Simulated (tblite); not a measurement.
Geometry relaxation, with input and output: CCl2F4Si

System: CCl2F4Si, SMILES FC(F)(F)[Si](F)(Cl)Cl.
Method: GFN2-xTB geometry optimisation, gas phase (tblite 0.8.0).

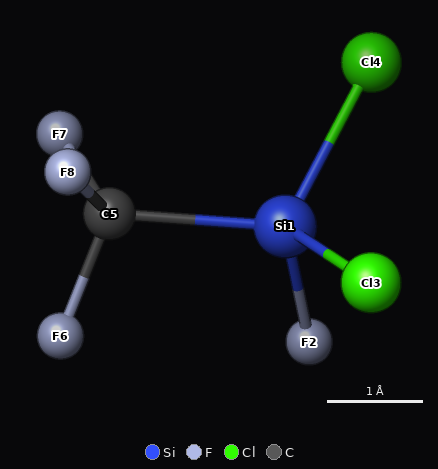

Figure 1. The structure as given in the input (ball-and-stick view, seen at a tilt; atoms are numbered from 1 in the order of the input). Bond lengths as drawn: Cl–Si 2.07 to 2.10 Å, C–F 1.36 to 1.41 Å, C–Si 1.86 Å and F–Si 1.67 Å.

### The input
```
{"job": {"kind": "relax", "xc": "GFN2-xTB", "basis": "xTB"}, "charge": 0, "multiplicity": 1}
Si     0.823871    -0.237700     0.012730
F      1.014547    -1.230915    -1.316703
Cl     1.268483    -1.369222     1.719260
Cl     2.167469     1.333596    -0.157280
C     -0.959811     0.291645    -0.036566
F     -1.674762    -0.765568    -0.628791
F     -1.135266     1.398546    -0.813799
F     -1.504508     0.569672     1.192143
```

The first line tells a small driver script what to run in tblite; the rest is the geometry in Å.

Command:
```bash
OMP_NUM_THREADS=1 python <driver script> task.json out
```

### What the program printed
```
step      E/eV     max force
  0    -871.13324    3.697
  1    -871.45249    1.588
  2    -871.58883    1.156
  3    -871.61525    0.546
  4    -871.62120    0.157
  5    -871.62353    0.128
  6    -871.62570    0.197
  7    -871.62757    0.156
  8    -871.62962    0.137
  9    -871.63108    0.114
 10    -871.63190    0.081
 11    -871.63248    0.078
 12    -871.63321    0.104
 13    -871.63404    0.130
 14    -871.63475    0.106
 15    -871.63526    0.066
 16    -871.63566    0.068
 17    -871.63593    0.044
 18    -871.63606    0.027
 19    -871.63611    0.026
 20    -871.63615    0.029
 21    -871.63623    0.035
 22    -871.63635    0.044
 23    -871.63646    0.037
 24    -871.63652    0.017
 25    -871.63653    0.010
 26    -871.63654    0.014
 27    -871.63657    0.024
 28    -871.63664    0.039
 29    -871.63676    0.052
 30    -871.63694    0.048
 31    -871.63707    0.033
 32    -871.63714    0.032
 33    -871.63721    0.042
 34    -871.63734    0.059
 35    -871.63760    0.083
 36    -871.63804    0.105
 37    -871.63864    0.104
 38    -871.63950    0.079
 39    -871.64048    0.084
 40    -871.64118    0.105
 41    -871.63209    0.494
 42    -871.64168    0.046
 43    -871.64195    0.042
 44    -871.63680    0.427
 45    -871.64237    0.034
 46    -871.64265    0.031
 47    -871.64149    0.238
 48    -871.64304    0.023
 49    -871.64321    0.021
 50    -871.64334    0.070
 51    -871.64343    0.032
 52    -871.64348    0.021
 53    -871.64358    0.019
 54    -871.64361    0.021
 55    -871.64366    0.022
 56    -871.64372    0.019
 57    -871.64378    0.013
 58    -871.64381    0.008
```

### Trajectory as extended XYZ (Å, eV, eV/Å), 13 of the 30 frames kept, from step=0 to step=58
```
8
Properties=species:S:1:pos:R:3:forces:R:3 step=0 energy=-871.13324
Si    0.8239   -0.2377    0.0127    3.4850  -1.2120   0.2290
F     1.0145   -1.2309   -1.3167   -0.2990   1.0350   1.2960
Cl    1.2685   -1.3692    1.7193   -0.4780   0.7990  -1.2990
Cl    2.1675    1.3336   -0.1573   -1.0310  -1.0090   0.0230
C    -0.9598    0.2916   -0.0366   -1.9490   0.0240  -0.3770
F    -1.6748   -0.7656   -0.6288    0.3540   1.6810   0.9330
F    -1.1353    1.3985   -0.8138   -0.3100  -0.9370   0.6380
F    -1.5045    0.5697    1.1921    0.2290  -0.3810  -1.4440
8
Properties=species:S:1:pos:R:3:forces:R:3 step=4 energy=-871.62120
Si    0.9356   -0.2670    0.0388   -0.1300   0.0760   0.0250
F     1.0077   -1.1945   -1.2702    0.0710   0.0200   0.0460
Cl    1.2471   -1.3393    1.6622   -0.0430  -0.1380   0.0620
Cl    2.1242    1.2919   -0.1607    0.0290   0.1080  -0.1000
C    -0.9539    0.2774   -0.0486    0.0650  -0.0170  -0.0320
F    -1.6900   -0.7061   -0.5966   -0.0900   0.1060   0.0690
F    -1.1599    1.3740   -0.8009    0.0230  -0.0630  -0.0190
F    -1.5108    0.5536    1.1469    0.0750  -0.0920  -0.0510
8
Properties=species:S:1:pos:R:3:forces:R:3 step=10 energy=-871.63190
Si    0.9357   -0.2552    0.0544   -0.0130  -0.0150  -0.0170
F     1.0331   -1.1849   -1.2509    0.0690  -0.0320  -0.0280
Cl    1.2260   -1.3680    1.6611   -0.0370   0.0060  -0.0200
Cl    2.1163    1.3105   -0.1896   -0.0550  -0.0020  -0.0050
C    -0.9530    0.2717   -0.0558    0.0560  -0.0140   0.0310
F    -1.7194   -0.6925   -0.5890    0.0040  -0.0180  -0.0180
F    -1.1507    1.3682   -0.8095   -0.0120  -0.0020   0.0490
F    -1.4881    0.5403    1.1503   -0.0110   0.0770   0.0080
8
Properties=species:S:1:pos:R:3:forces:R:3 step=14 energy=-871.63475
Si    0.9363   -0.2589    0.0523   -0.0130  -0.0310  -0.0380
F     1.0626   -1.1895   -1.2503    0.0220  -0.0170  -0.0170
Cl    1.2071   -1.3772    1.6558   -0.0090  -0.0090   0.0230
Cl    2.0969    1.3177   -0.2015   -0.0210   0.0210   0.0130
C    -0.9509    0.2679   -0.0511   -0.0240   0.0430  -0.0120
F    -1.7242   -0.6917   -0.5881    0.0350   0.0450   0.0900
F    -1.1474    1.3669   -0.8010    0.0120   0.0100  -0.0320
F    -1.4803    0.5548    1.1549   -0.0010  -0.0610  -0.0260
8
Properties=species:S:1:pos:R:3:forces:R:3 step=20 energy=-871.63615
Si    0.9367   -0.2648    0.0473   -0.0100   0.0010  -0.0090
F     1.0812   -1.1955   -1.2535   -0.0070  -0.0010   0.0000
Cl    1.1948   -1.3823    1.6546    0.0000   0.0000   0.0020
Cl    2.0814    1.3243   -0.2040   -0.0010   0.0100   0.0170
C    -0.9486    0.2721   -0.0507   -0.0010  -0.0110  -0.0060
F    -1.7258   -0.6887   -0.5765   -0.0010   0.0110   0.0040
F    -1.1446    1.3697   -0.8033   -0.0040  -0.0170   0.0040
F    -1.4751    0.5553    1.1571    0.0250   0.0070  -0.0120
8
Properties=species:S:1:pos:R:3:forces:R:3 step=24 energy=-871.63652
Si    0.9369   -0.2670    0.0432   -0.0060  -0.0010  -0.0040
F     1.0823   -1.1994   -1.2562    0.0060   0.0080  -0.0010
Cl    1.1906   -1.3815    1.6531    0.0050  -0.0080   0.0010
Cl    2.0738    1.3300   -0.1931    0.0070   0.0000   0.0030
C    -0.9464    0.2704   -0.0542   -0.0100  -0.0010   0.0000
F    -1.7309   -0.6884   -0.5721    0.0010   0.0080   0.0150
F    -1.1456    1.3668   -0.8074    0.0000  -0.0100  -0.0030
F    -1.4607    0.5592    1.1577   -0.0030   0.0040  -0.0100
8
Properties=species:S:1:pos:R:3:forces:R:3 step=28 energy=-871.63664
Si    0.9359   -0.2669    0.0430    0.0160   0.0030   0.0150
F     1.0851   -1.1968   -1.2575    0.0000   0.0030  -0.0070
Cl    1.1916   -1.3844    1.6519   -0.0010   0.0040  -0.0150
Cl    2.0751    1.3301   -0.1905   -0.0070  -0.0120   0.0060
C    -0.9475    0.2700   -0.0543    0.0180   0.0040   0.0040
F    -1.7337   -0.6882   -0.5673   -0.0160  -0.0330  -0.0130
F    -1.1458    1.3638   -0.8107   -0.0020   0.0120  -0.0150
F    -1.4606    0.5624    1.1564   -0.0070   0.0200   0.0240
8
Properties=species:S:1:pos:R:3:forces:R:3 step=34 energy=-871.63734
Si    0.9349   -0.2702    0.0399   -0.0190  -0.0040  -0.0090
F     1.0986   -1.1820   -1.2721   -0.0160   0.0130   0.0060
Cl    1.1933   -1.3995    1.6376   -0.0090  -0.0300   0.0140
Cl    2.0710    1.3317   -0.1573    0.0090   0.0250  -0.0110
C    -0.9504    0.2678   -0.0560   -0.0130   0.0000  -0.0040
F    -1.7511   -0.6987   -0.5355    0.0430   0.0260   0.0310
F    -1.1498    1.3432   -0.8393    0.0010  -0.0210   0.0030
F    -1.4465    0.5979    1.1537    0.0030  -0.0090  -0.0310
8
Properties=species:S:1:pos:R:3:forces:R:3 step=38 energy=-871.63950
Si    0.9310   -0.2723    0.0477    0.0450  -0.0010  -0.0340
F     1.1045   -1.1259   -1.3014   -0.0100  -0.0200   0.0040
Cl    1.1842   -1.4623    1.6018   -0.0210  -0.0110  -0.0050
Cl    2.0589    1.3398   -0.0949    0.0410   0.0530   0.0080
C    -0.9467    0.2703   -0.0555   -0.0540  -0.0040  -0.0010
F    -1.7520   -0.7310   -0.4500    0.0060   0.0500   0.0460
F    -1.1607    1.2843   -0.9141    0.0130  -0.0530   0.0570
F    -1.4191    0.6873    1.1375   -0.0200  -0.0140  -0.0750
8
Properties=species:S:1:pos:R:3:forces:R:3 step=44 energy=-871.63680
Si    0.9404   -0.2725    0.0451   -0.0380  -0.0310  -0.0240
F     1.1356   -1.0044   -1.3747    0.0100   0.0480   0.1110
Cl    1.1559   -1.6035    1.4932   -0.0060   0.0640  -0.0860
Cl    2.0396    1.3698    0.0858   -0.0130  -0.0640  -0.0070
C    -0.9447    0.2631   -0.0523   -0.2580   0.0910  -0.0370
F    -1.7858   -0.7841   -0.2139    0.2220   0.3580   0.0690
F    -1.1872    1.1104   -1.0793    0.0210  -0.2560   0.2920
F    -1.3538    0.9114    1.0670    0.0630  -0.2100  -0.3180
8
Properties=species:S:1:pos:R:3:forces:R:3 step=48 energy=-871.64304
Si    0.9363   -0.2715    0.0462   -0.0210   0.0090  -0.0060
F     1.1250   -1.0491   -1.3464    0.0060  -0.0040   0.0130
Cl    1.1670   -1.5513    1.5326   -0.0090   0.0070  -0.0200
Cl    2.0501    1.3586    0.0171    0.0130   0.0000   0.0030
C    -0.9463    0.2658   -0.0532    0.0040   0.0010  -0.0010
F    -1.7737   -0.7630   -0.3005    0.0070  -0.0030   0.0080
F    -1.1768    1.1741   -1.0170    0.0020  -0.0050  -0.0100
F    -1.3816    0.8265    1.0922   -0.0020  -0.0050   0.0140
8
Properties=species:S:1:pos:R:3:forces:R:3 step=54 energy=-871.64361
Si    0.9361   -0.2663    0.0466    0.0030   0.0000   0.0010
F     1.1323   -1.0125   -1.3619    0.0080   0.0050  -0.0030
Cl    1.1564   -1.5902    1.4942    0.0010  -0.0030   0.0100
Cl    2.0515    1.3633    0.0660    0.0000  -0.0090   0.0000
C    -0.9460    0.2658   -0.0504   -0.0020   0.0020  -0.0030
F    -1.7755   -0.7755   -0.2307    0.0020  -0.0010  -0.0020
F    -1.1857    1.1188   -1.0609   -0.0200   0.0060   0.0000
F    -1.3692    0.8868    1.0682    0.0090   0.0020  -0.0030
8
Properties=species:S:1:pos:R:3:forces:R:3 step=58 energy=-871.64381
Si    0.9355   -0.2668    0.0451    0.0050  -0.0030   0.0000
F     1.1458   -0.9906   -1.3729    0.0000   0.0030  -0.0050
Cl    1.1501   -1.6117    1.4743   -0.0050  -0.0010   0.0060
Cl    2.0493    1.3625    0.0991    0.0050   0.0030  -0.0010
C    -0.9469    0.2661   -0.0525    0.0020  -0.0020  -0.0020
F    -1.7800   -0.7792   -0.1880   -0.0020  -0.0050   0.0010
F    -1.2007    1.0864   -1.0859   -0.0030   0.0040   0.0010
F    -1.3530    0.9233    1.0518   -0.0010   0.0010   0.0000
```

### Key numbers

| quantity | value |
| --- | --- |
| outcome | converged |
| total energy | −871.6438 eV |
| hardware | 1 CPU thread, shared host |
| wall time | 1.5 s |
| peak memory | 0.18 GiB |

Hardware used: one thread of Arm Neoverse V1. The machine was shared with other jobs.
